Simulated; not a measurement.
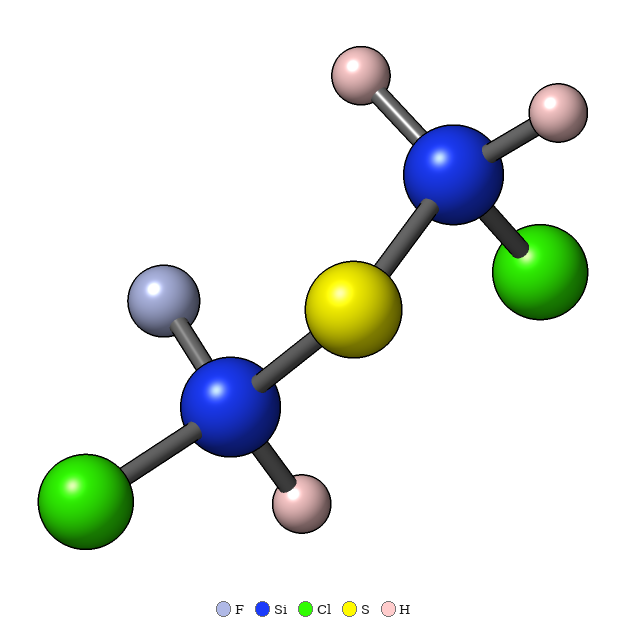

Figure made from data computed with an electronic-structure code.

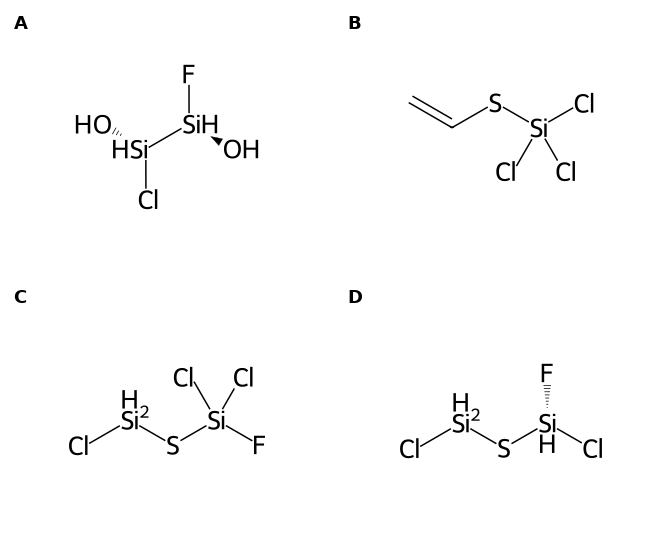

Question: Which structural formula matches the 3D model?

Answer: D, `F[Si@H](Cl)S[SiH2]Cl`.

Timing: 4 timed runs behind this (inputs of 9 to 10 atoms) took 39 to 59 s of wall time each, on one NVIDIA H100 GPU, with 2 threads of AMD EPYC 7R13. The hosts and some GPUs were shared with other jobs. The program was a development build.
